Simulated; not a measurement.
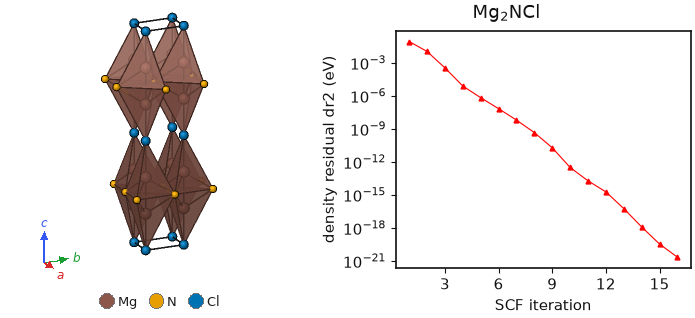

Beside the plot: the structure in its conventional cell.

The plot shows the SCF iterations of a calculation: density residual dr2. The starting density is a sum of atomic densities corrected by a trained network.

Mg$_{2}$NCl (8 atoms in the cell), run with an electronic-structure code.

```
crystal:
  lattice:
    - [3.2630860663, 0.0, 0.0]
    - [-1.6315430331, 2.8259154282, 0.0]
    - [0.0, 0.0, 13.9525874671]
  atoms:
    - { symbol: Mg, position: [0.0, 0.0, 0.1670344462] }
    - { symbol: Mg, position: [0.0, 0.0, 0.6670344462] }
    - { symbol: Mg, position: [0.0, 0.0, 0.3329655538] }
    - { symbol: Mg, position: [0.0, 0.0, 0.8329655538] }
    - { symbol: "N", position: [0.3333333333, 0.6666666667, 0.25] }
    - { symbol: "N", position: [0.6666666667, 0.3333333333, 0.75] }
    - { symbol: Cl, position: [0.0, 0.0, 0.0] }
    - { symbol: Cl, position: [0.0, 0.0, 0.5] }
basis:
  ecutwfc: 420
kpoints:
  mp_grid: { grid: [12, 12, 4] }
hamiltonian:
  xc: pbesol
scf:
  occupations: { method: gaussian, width: 0.02 }
  convergence: { dr2_threshold: 1.0e-20 }
  max_iter: 50
output:
  forces: true
  eigenvalues: true
  stress: true
```

Run as:
```bash
dft run input.yaml --threads 1 --pin off --max-ram 2560MiB --backend cpu --events-out ev --progress --plain --runs-dir out
```

How did this run end?

It converged, after 16 iterations. The residual falls at every step. From the first spectrum the program read the system as an insulator and chose the Resta preconditioner.

Is anything amiss with this input?

The input holds an odd setting (a threshold meant to be out of reach), but it does no harm here.

Timing: the run behind this (8 atoms in its input) took 22 s (wall time) on one thread of Arm Neoverse V1, with a peak memory of 0.48 GiB. The host was shared with other jobs. The program was a development build.
